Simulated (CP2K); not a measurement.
# Methoxyacetonitrile: bond lengths and angles

Methoxyacetonitrile (C₃H₅NO), its geometry optimised with PBE in CP2K. Hydrogen atoms carry no label.

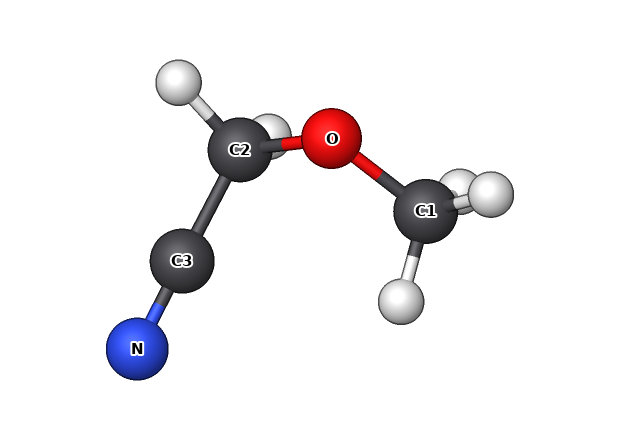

The atoms other than hydrogen don't lie in one plane. Among the bonds without hydrogen the shortest is a C–N bond with 1.165 Å, the longest a C–C bond with 1.478 Å.

| bond | length (Å) |
| --- | --- |
| C1–O | 1.437 |
| O–C2 | 1.421 |
| C2–C3 | 1.478 |
| C3–N | 1.165 |

| angle | degrees |
| --- | --- |
| C1–O–C2 | 112.6 |
| O–C2–C3 | 113.4 |
| C2–C3–N | 179.3 |

Cost of the run (CP2K, relaxation, PBE, C3H5NO, 10 atoms, basis TZV2P-MOLOPT): 5.1 min of wall time on 2 threads of Arm Neoverse V1, shared host.
